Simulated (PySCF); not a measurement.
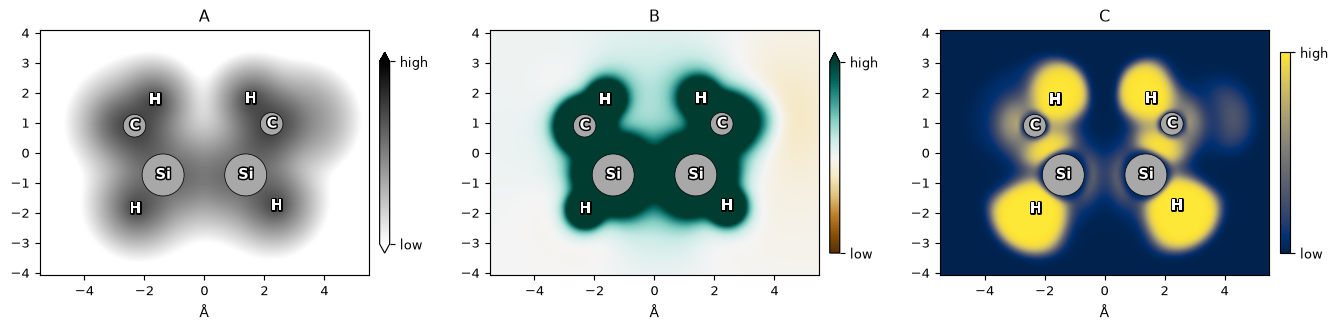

C4H11ClSi2: 3 fields on the plane of atoms Si2, C1 and H9, with unlabelled colour scales. Grey discs cover the atomic cores.

Geometry: GFN2-xTB.

The calculation used wB97X-D/def2-SVPD, SCF density, gas phase in PySCF 2.14.0.

Which field does each panel show? The fields are: electron density, electron localisation function and electrostatic potential.

Panel A: electron density. Panel B: electrostatic potential (strongly positive close to the atoms and fading to about zero outside). Panel C: electron localisation function. From the grid: C–Si (1.90 Å): ρ at the midpoint is about 0.93 e/Å³; the ELF peaks at about 0.95 between the atoms, as expected for a covalent bond. C–H (1.09 Å): the density is about 1.9 e/Å³ at the midpoint; the ELF climbs to about 1 towards the hydrogen, as it does in any bond to H; an ordinary covalent bond to hydrogen.

The TDDFT wB97X-D/def2-SVPD run behind this (18 atoms in its input) took 3 min of wall time on one thread of Intel Xeon at 2.5 GHz, with a peak memory of 1 GiB. The host was shared with other jobs.
